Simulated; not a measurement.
## SiH$_{2}$OF$_{2}$: nudged elastic band

SiH$_{2}$OF$_{2}$, computed with RKS BHLYP-D4/def2-SVP.

It belongs to a series of runs on one base structure; here: band between the two ends. Figures and captions count atoms from 1; the log counts them from 0 in places.

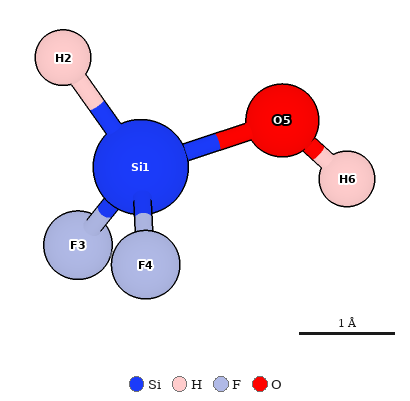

**Figure 1.** The structure as given in the input (ball-and-stick view, seen at a tilt; atoms are numbered from 1 in the order of the input).

**Key numbers**

- outcome: converged
- highest image above the start: 4.084 eV
- highest image above the end: 1.237 eV
- hardware: 1 thread of Arm Neoverse V2, 24 GiB of memory available, shared host
- wall time: 6.1 min
- peak memory: 0.12 GiB

**Remarks**

Whether the highest image is a saddle point, and of what order, was not checked.

**Input**
```yaml
crystal:
  periodic: [false, false, false]
  atoms:
    - { symbol: Si, position_ang: [0.142323, -0.020011, 0.355476] }
    - { symbol: H, position_ang: [0.181403, 0.430409, 1.736619] }
    - { symbol: F, position_ang: [1.620407, -0.311772, -0.180251] }
    - { symbol: F, position_ang: [-0.420987, 1.137042, -0.593531] }
    - { symbol: O, position_ang: [-0.7765, -1.348458, 0.244016] }
    - { symbol: H, position_ang: [-0.914246, -1.79721, -0.586227] }
basis:
  gaussian: { orbitals: def2-SVP }
hamiltonian:
  xc: { name: BHLYP }
  dispersion: d4
neb:
  order_check: false
  images: 5
  f_tol: 0.05
  max_iterations: 60
  final_atoms:
    - { symbol: Si, position_ang: [-0.95118672, -0.28071055, 0.75082769] }
    - { symbol: H, position_ang: [1.38921831, 0.71453477, 0.35431075] }
    - { symbol: F, position_ang: [1.67411331, 0.00886332, 0.87641824] }
    - { symbol: F, position_ang: [-0.41156077, 1.09632941, 0.01340371] }
    - { symbol: O, position_ang: [-0.80952271, -1.2663301, -0.55987118] }
    - { symbol: H, position_ang: [-1.05866141, -2.18268685, -0.45898722] }
  initial_path:
    images:
      - { positions_ang: [[0.142323, -0.020011, 0.355476], [0.181403, 0.430409, 1.736619], [1.620407, -0.311772, -0.180251], [-0.420987, 1.137042, -0.593531], [-0.7765, -1.348458, 0.244016], [-0.914246, -1.79721, -0.586227]] }
      - { positions_ang: [[0.10268183, -0.01718837, 0.23174486], [0.36363917, 0.31326633, 1.65257534], [1.64280543, -0.20338486, 0.0942263], [-0.49398332, 1.17469458, -0.63495184], [-0.75349475, -1.37040622, -0.03009711], [-1.02924837, -1.80698147, -0.33739555]] }
      - { positions_ang: [[0.06304066, -0.01436574, 0.10801373], [0.54587534, 0.19612367, 1.56853168], [1.66520387, -0.09499771, 0.3687036], [-0.56697964, 1.21234717, -0.67637268], [-0.7304895, -1.39235444, -0.30421022], [-1.14425074, -1.81675294, -0.08856411]] }
      - { positions_ang: [[0.0233995, -0.0115431, -0.01571741], [0.72811151, 0.078981, 1.48448802], [1.6876023, 0.01338943, 0.6431809], [-0.63997595, 1.24999975, -0.71779352], [-0.70748425, -1.41430267, -0.57832333], [-1.2592531, -1.82652441, 0.16026734]] }
      - { positions_ang: [[-0.30146258, -0.10126559, 0.23979762], [0.94848044, 0.29083226, 1.10776226], [1.68310597, 0.01188073, 0.72092668], [-0.56383756, 1.1987763, -0.47406111], [-0.74149707, -1.36497848, -0.57217261], [-1.19238921, -1.94524522, -0.04615085]] }
      - { positions_ang: [[-0.62632465, -0.19098807, 0.49531266], [1.16884937, 0.50268351, 0.73103651], [1.67860964, 0.01037202, 0.79867246], [-0.48769916, 1.14755286, -0.2303287], [-0.77550989, -1.31565429, -0.5660219], [-1.12552531, -2.06396604, -0.25256903]] }
      - { positions_ang: [[-0.95118672, -0.28071055, 0.75082769], [1.38921831, 0.71453477, 0.35431075], [1.67411331, 0.00886332, 0.87641824], [-0.41156077, 1.09632941, 0.01340371], [-0.80952271, -1.2663301, -0.55987118], [-1.05866141, -2.18268685, -0.45898722]] }
```

Launched with:
```bash
dft run input.yaml --threads 1 --pin off --max-ram 2048MiB --backend cpu --events-out ev --progress --plain --runs-dir out
```

**The program's output**
```
Engine: dft, aarch64-unknown-linux-gnu
Functional definition: BHLYP
  parameter a = 0.5
  exchange = (1 - a)*b88_x + a*exact_x
  correlation = lyp_c
689 factors; integrals over basis functions are off by at most 5.5e-4 eV
mean field evaluation 1: about -15379.8259 eV, gradient 5.2e1 eV
mean field evaluation 2: about -15379.2184 eV, gradient 5.6e1 eV
mean field evaluation 4: about -15384.1746 eV, gradient 1.3e0 eV
mean field evaluation 8: about -15384.1904 eV, gradient 3.7e-3 eV
mean field -15384.19042516 eV, -565.3585703457 hartree, gradient 6.0e-5 eV, S^2 0.000000; 0 other end points of the search recorded, 0 dependent functions left out
the calculation of the forces begins
reference -15384.19054722 eV, -565.3585748315 hartree; 21, 21 occupied and 49, 49 virtual orbitals, 689 factors
692 factors; integrals over basis functions are off by at most 9.0e-4 eV
mean field evaluation 16: about -15381.2744 eV, gradient 5.5e0 eV
mean field -15381.34451564 eV, -565.2539851001 hartree, gradient 3.0e-5 eV, S^2 0.000000; 0 other end points of the search recorded, 0 dependent functions left out
[... from here on the field's lines of each further geometry are left out, up to the last ...]
NEB iter   1: max|band force component| = 5.986e1 eV/Å  barrier→ = 9.7671 eV  barrier← = 6.9201 eV  Δτ_max = 0.1983 Å  (174 SCF iters)
NEB iter   2: max|band force component| = 2.840e0 eV/Å  barrier→ = 3.9758 eV  barrier← = 1.1289 eV  Δτ_max = 0.1956 Å  (164 SCF iters)
NEB iter   3: max|band force component| = 1.757e0 eV/Å  barrier→ = 3.5298 eV  barrier← = 0.6829 eV  Δτ_max = 0.1982 Å  (144 SCF iters)
NEB iter   4: max|band force component| = 1.407e0 eV/Å  barrier→ = 4.1005 eV  barrier← = 1.2535 eV  Δτ_max = 0.1908 Å  (153 SCF iters)
NEB iter   5: max|band force component| = 3.634e0 eV/Å  barrier→ = 4.1506 eV  barrier← = 1.3036 eV  Δτ_max = 0.1033 Å  (159 SCF iters)
NEB iter   6: max|band force component| = 2.172e0 eV/Å  barrier→ = 3.8844 eV  barrier← = 1.0375 eV  Δτ_max = 0.1018 Å  (149 SCF iters)
NEB iter   7: max|band force component| = 1.742e0 eV/Å  barrier→ = 3.7308 eV  barrier← = 0.8839 eV  Δτ_max = 0.1019 Å  (146 SCF iters)
NEB iter   8: max|band force component| = 9.949e-1 eV/Å  barrier→ = 3.6849 eV  barrier← = 0.8380 eV  Δτ_max = 0.2000 Å  (144 SCF iters)
NEB iter   9: max|band force component| = 1.002e0 eV/Å  barrier→ = 3.8246 eV  barrier← = 0.9777 eV  Δτ_max = 0.2000 Å  (149 SCF iters)
NEB iter  10: max|band force component| = 7.197e-1 eV/Å  barrier→ = 4.0618 eV  barrier← = 1.2149 eV  Δτ_max = 0.2000 Å  (147 SCF iters)
NEB iter  11: max|band force component| = 1.123e0 eV/Å  barrier→ = 3.7965 eV  barrier← = 0.9496 eV  Δτ_max = 0.0970 Å  (144 SCF iters)
NEB iter  12: max|band force component| = 8.311e-1 eV/Å  barrier→ = 3.5940 eV  barrier← = 0.7470 eV  Δτ_max = 0.0995 Å  (144 SCF iters)
NEB iter  13: max|band force component| = 5.344e-1 eV/Å  barrier→ = 3.5007 eV  barrier← = 0.6538 eV  Δτ_max = 0.0991 Å  (145 SCF iters)
NEB iter  14: max|band force component| = 6.399e-1 eV/Å  barrier→ = 3.4441 eV  barrier← = 0.5971 eV  Δτ_max = 0.1933 Å  (145 SCF iters)
NEB iter  15: max|band force component| = 1.284e0 eV/Å  barrier→ = 3.3805 eV  barrier← = 0.5336 eV  CI = image 3  Δτ_max = 0.1969 Å  (152 SCF iters)
NEB iter  16: max|band force component| = 1.517e0 eV/Å  barrier→ = 3.5330 eV  barrier← = 0.6861 eV  CI = image 3  Δτ_max = 0.1947 Å  (152 SCF iters)
NEB iter  17: max|band force component| = 1.630e0 eV/Å  barrier→ = 3.6630 eV  barrier← = 0.8161 eV  CI = image 3  Δτ_max = 0.1995 Å  (151 SCF iters)
NEB iter  18: max|band force component| = 2.287e0 eV/Å  barrier→ = 3.7419 eV  barrier← = 0.8950 eV  CI = image 3  Δτ_max = 0.1971 Å  (150 SCF iters)
NEB iter  19: max|band force component| = 2.743e0 eV/Å  barrier→ = 3.9332 eV  barrier← = 1.0863 eV  CI = image 3  Δτ_max = 0.1961 Å  (156 SCF iters)
NEB iter  20: max|band force component| = 1.809e0 eV/Å  barrier→ = 4.0649 eV  barrier← = 1.2180 eV  CI = image 3  Δτ_max = 0.2000 Å  (156 SCF iters)
NEB iter  21: max|band force component| = 9.332e-1 eV/Å  barrier→ = 4.1461 eV  barrier← = 1.2992 eV  CI = image 3  Δτ_max = 0.1978 Å  (147 SCF iters)
NEB iter  22: max|band force component| = 6.156e-1 eV/Å  barrier→ = 4.0909 eV  barrier← = 1.2440 eV  CI = image 3  Δτ_max = 0.1969 Å  (152 SCF iters)
NEB iter  23: max|band force component| = 2.121e-1 eV/Å  barrier→ = 4.1001 eV  barrier← = 1.2531 eV  CI = image 3  Δτ_max = 0.1989 Å  (146 SCF iters)
NEB iter  24: max|band force component| = 9.961e-1 eV/Å  barrier→ = 4.0955 eV  barrier← = 1.2486 eV  CI = image 3  Δτ_max = 0.1007 Å  (150 SCF iters)
NEB iter  25: max|band force component| = 2.218e0 eV/Å  barrier→ = 4.1123 eV  barrier← = 1.2654 eV  CI = image 3  Δτ_max = 0.0483 Å  (147 SCF iters)
NEB iter  26: max|band force component| = 5.457e-1 eV/Å  barrier→ = 4.0863 eV  barrier← = 1.2393 eV  CI = image 3  Δτ_max = 0.0993 Å  (153 SCF iters)
NEB iter  27: max|band force component| = 1.641e-1 eV/Å  barrier→ = 4.0850 eV  barrier← = 1.2381 eV  CI = image 3  Δτ_max = 0.1199 Å  (151 SCF iters)
NEB iter  28: max|band force component| = 4.741e-1 eV/Å  barrier→ = 4.0843 eV  barrier← = 1.2374 eV  CI = image 3  Δτ_max = 0.0601 Å  (147 SCF iters)
NEB iter  29: max|band force component| = 1.826e-1 eV/Å  barrier→ = 4.0843 eV  barrier← = 1.2374 eV  CI = image 3  Δτ_max = 0.1189 Å  (136 SCF iters)
NEB iter  30: max|band force component| = 4.093e-1 eV/Å  barrier→ = 4.0843 eV  barrier← = 1.2374 eV  CI = image 3  Δτ_max = 0.0600 Å  (126 SCF iters)
NEB iter  31: max|band force component| = 6.146e-1 eV/Å  barrier→ = 4.0843 eV  barrier← = 1.2374 eV  CI = image 3  Δτ_max = 0.0301 Å  (117 SCF iters)
NEB iter  32: max|band force component| = 8.090e-2 eV/Å  barrier→ = 4.0843 eV  barrier← = 1.2374 eV  CI = image 3  Δτ_max = 0.0601 Å  (119 SCF iters)
NEB iter  33: max|band force component| = 1.165e-1 eV/Å  barrier→ = 4.0843 eV  barrier← = 1.2374 eV  CI = image 3  Δτ_max = 0.0599 Å  (114 SCF iters)
NEB iter  34: max|band force component| = 8.635e-2 eV/Å  barrier→ = 4.0843 eV  barrier← = 1.2374 eV  CI = image 3  Δτ_max = 0.1195 Å  (113 SCF iters)
NEB iter  35: max|band force component| = 2.398e-1 eV/Å  barrier→ = 4.0843 eV  barrier← = 1.2374 eV  CI = image 3  Δτ_max = 0.0602 Å  (109 SCF iters)
NEB iter  36: max|band force component| = 2.316e-1 eV/Å  barrier→ = 4.0843 eV  barrier← = 1.2374 eV  CI = image 3  Δτ_max = 0.0601 Å  (109 SCF iters)
NEB iter  37: max|band force component| = 9.859e-2 eV/Å  barrier→ = 4.0843 eV  barrier← = 1.2374 eV  CI = image 3  Δτ_max = 0.1189 Å  (109 SCF iters)
NEB iter  38: max|band force component| = 1.523e-1 eV/Å  barrier→ = 4.0843 eV  barrier← = 1.2374 eV  CI = image 3  Δτ_max = 0.0600 Å  (104 SCF iters)
NEB iter  39: max|band force component| = 1.803e-1 eV/Å  barrier→ = 4.0843 eV  barrier← = 1.2374 eV  CI = image 3  Δτ_max = 0.0300 Å  (108 SCF iters)
NEB iter  40: max|band force component| = 8.679e-2 eV/Å  barrier→ = 4.0843 eV  barrier← = 1.2374 eV  CI = image 3  Δτ_max = 0.0605 Å  (103 SCF iters)
NEB iter  41: max|band force component| = 1.063e-1 eV/Å  barrier→ = 4.0843 eV  barrier← = 1.2374 eV  CI = image 3  Δτ_max = 0.0303 Å  (107 SCF iters)
NEB iter  42: max|band force component| = 5.189e-2 eV/Å  barrier→ = 4.0843 eV  barrier← = 1.2374 eV  CI = image 3  Δτ_max = 0.0602 Å  (109 SCF iters)
NEB iter  43: max|band force component| = 3.264e-1 eV/Å  barrier→ = 4.0843 eV  barrier← = 1.2374 eV  CI = image 3  Δτ_max = 0.0301 Å  (101 SCF iters)
NEB iter  44: max|band force component| = 1.064e-1 eV/Å  barrier→ = 4.0843 eV  barrier← = 1.2374 eV  CI = image 3  Δτ_max = 0.0363 Å  (108 SCF iters)
NEB iter  45: max|band force component| = 9.079e-2 eV/Å  barrier→ = 4.0843 eV  barrier← = 1.2374 eV  CI = image 3  Δτ_max = 0.0538 Å  (107 SCF iters)
NEB iter  46: max|band force component| = 1.164e-1 eV/Å  barrier→ = 4.0843 eV  barrier← = 1.2374 eV  CI = image 3  Δτ_max = 0.0267 Å  (106 SCF iters)
NEB iter  47: max|band force component| = 1.106e-1 eV/Å  barrier→ = 4.0843 eV  barrier← = 1.2374 eV  CI = image 3  Δτ_max = 0.0134 Å  (109 SCF iters)
the calculation of the forces begins
reference -15381.24323054 eV, -565.2502629411 hartree; 21, 21 occupied and 49, 49 virtual orbitals, 691 factors
691 factors; integrals over basis functions are off by at most 1.3e-3 eV
mean field evaluation 1664: about -15380.1069 eV, gradient 1.8e-3 eV
mean field -15380.10689144 eV, -565.2085032496 hartree, gradient 2.5e-5 eV, S^2 0.000000; 1 other end points of the search recorded, 0 dependent functions left out
the calculation of the forces begins
reference -15380.10701566 eV, -565.2085078147 hartree; 21, 21 occupied and 49, 49 virtual orbitals, 691 factors
NEB iter  48: max|band force component| = 4.633e-2 eV/Å  barrier→ = 4.0843 eV  barrier← = 1.2374 eV  CI = image 3  Δτ_max = 0.0000 Å  (231 SCF iters)
```

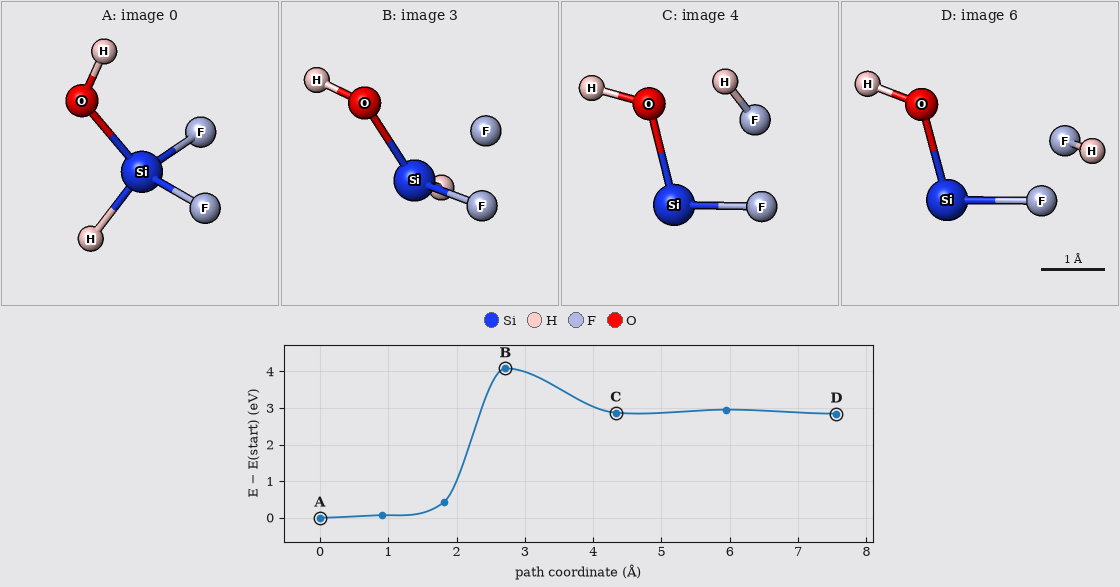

**Figure 2.** Images of the last band (counted from 0; ball-and-stick, seen at a tilt) above the energy along the path; the line is a cubic interpolation that uses the forces. The highest image is number 3, 4.084 eV above the start and 1.237 eV above the end (the climbing image); the end lies 2.847 eV above the start. The path is 7.56 Å long. The band converged in 48 iterations.

```
Total energy: -15380.21291017 eV, -565.2123993661 hartree
Atom 0 at    -0.353638     0.079685     0.316661 Å, force     0.000004    -0.000003    -0.000002 eV/Å
Atom 1 at     0.802831     0.164355     1.466348 Å, force     0.000002     0.000001    -0.000001 eV/Å
Atom 2 at     1.525309    -0.070370     0.562174 Å, force    -0.000002     0.000001     0.000003 eV/Å
Atom 3 at    -0.406027     1.228502    -0.800386 Å, force    -0.000002     0.000001     0.000001 eV/Å
Atom 4 at    -0.802778    -1.246929    -0.520723 Å, force     0.000002     0.000018    -0.000013 eV/Å
Atom 5 at    -0.933296    -2.065242    -0.047973 Å, force    -0.000003    -0.000018     0.000012 eV/Å
Dipole moment:    -0.198214    -0.384780     0.466028 e Å
this run last wrote the band of iteration 48 to [file]
```

**The last band as extended XYZ (Å, eV, eV/Å)**
```
6
Properties=species:S:1:pos:R:3:forces:R:3 image=0 energy=-15384.29707
Si    0.1423   -0.0200    0.3555   -0.0032  -0.0086  -0.0103
H     0.1814    0.4304    1.7366   -0.0003   0.0018   0.0049
F     1.6204   -0.3118   -0.1803    0.0029   0.0008   0.0017
F    -0.4210    1.1370   -0.5935   -0.0011   0.0015   0.0007
O    -0.7765   -1.3485    0.2440    0.0019   0.0015   0.0009
H    -0.9142   -1.7972   -0.5862   -0.0002   0.0031   0.0021
6
Properties=species:S:1:pos:R:3:forces:R:3 image=1 energy=-15384.22912
Si    0.2124   -0.0542    0.2765    0.0094  -0.0046   0.0015
H     0.0915    0.2326    1.7021   -0.0123   0.0010   0.0020
F     1.7517   -0.0865   -0.1254    0.0072   0.0077  -0.0123
F    -0.4732    1.1444   -0.5289   -0.0057  -0.0087   0.0052
O    -0.4092   -1.4761   -0.1859    0.0275  -0.0194   0.0121
H    -1.3407   -1.6700   -0.1622   -0.0261   0.0239  -0.0085
6
Properties=species:S:1:pos:R:3:forces:R:3 image=2 energy=-15383.87899
Si    0.0561    0.0218    0.2481    0.9813  -0.1408  -0.1769
H     0.2421    0.2496    1.6666   -1.3905   0.2206   0.5022
F     1.6382   -0.1846    0.1066    0.2596  -0.2620  -1.0578
F    -0.3887    1.2606   -0.6512    0.0574   0.0680   0.3379
O    -0.8182   -1.1911   -0.3791   -0.0125   0.1245   0.3269
H    -0.8970   -2.0664   -0.0149    0.1048  -0.0103   0.0677
6
Properties=species:S:1:pos:R:3:forces:R:3 image=3 energy=-15380.21279
Si   -0.3536    0.0797    0.3167    0.0000   0.0000   0.0000
H     0.8028    0.1644    1.4663    0.0000   0.0000   0.0000
F     1.5253   -0.0704    0.5622    0.0000   0.0000   0.0000
F    -0.4060    1.2285   -0.8004    0.0000   0.0000   0.0000
O    -0.8028   -1.2469   -0.5207    0.0000   0.0000   0.0000
H    -0.9333   -2.0652   -0.0480    0.0000   0.0000   0.0000
6
Properties=species:S:1:pos:R:3:forces:R:3 image=4 energy=-15381.42461
Si   -1.0760    0.2427    0.2299   -0.1678   0.0403  -0.0373
H     1.1658   -0.4616    0.6660    0.0995  -0.1666  -0.1868
F     1.2160    0.3529    1.1029   -0.0483   0.0569   0.1287
F    -0.4638    1.1684   -0.9459    0.0218   0.0021  -0.0111
O    -0.3182   -1.2013   -0.2113    0.0795   0.0305   0.0767
H    -0.6915   -2.0111    0.1345    0.0153   0.0369   0.0298
6
Properties=species:S:1:pos:R:3:forces:R:3 image=5 energy=-15381.34053
Si   -1.5761   -0.0453   -0.3565   -0.0059   0.0052  -0.0019
H     1.1206    0.1672    0.6332    0.0225  -0.0150   0.0022
F     2.0151    0.1611    0.8321   -0.0156  -0.0014  -0.0027
F    -0.6281    1.1667    0.1843    0.0005  -0.0020   0.0021
O    -0.4607   -1.2215   -0.0573   -0.0417   0.0103  -0.0175
H    -0.6384   -2.1382   -0.2597    0.0402   0.0028   0.0178
6
Properties=species:S:1:pos:R:3:forces:R:3 image=6 energy=-15381.45015
Si   -0.9512   -0.2807    0.7508    0.0024   0.0070  -0.0057
H     1.3892    0.7145    0.3543    0.0001  -0.0026   0.0017
F     1.6741    0.0089    0.8764   -0.0007   0.0019  -0.0021
F    -0.4116    1.0963    0.0134   -0.0025  -0.0085   0.0045
O    -0.8095   -1.2663   -0.5599    0.0002   0.0045   0.0005
H    -1.0587   -2.1827   -0.4590    0.0005  -0.0025   0.0012
```
